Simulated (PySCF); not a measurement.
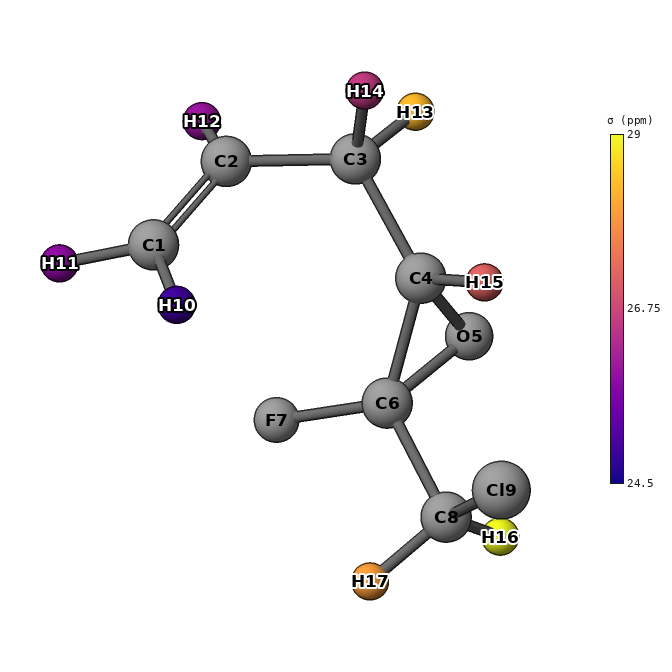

Atoms are coloured by their isotropic NMR shieldings (H only, the others grey). Geometry: a frame of a GFN2-xTB molecular-dynamics simulation, not a minimum. Properties computed with GIAO PBE0/pcSseg-1 NMR shielding, non-relativistic, gas phase (PySCF 2.14.0).

Q: Which H atom is the most shielded (lowest chemical shift)?

A: H16 (28.99 ppm).

Q: Which H atom is the least shielded (highest chemical shift)?

A: H10 (24.94 ppm).

Q: How wide is the range of H shifts?

A: 4.05 ppm.

List the isotropic NMR shieldings of the H atoms.

```
atom  σ (ppm)
 H10    24.94
 H11    25.84
 H12    25.98
 H13    28.31
 H14    26.57
 H15    27.18
 H16    28.99
 H17    28.00
```

Timing: the PBE0/pcSseg-1 NMR shielding run behind this (17 atoms in its input) took 93 s of wall time on one thread (processor not recorded).
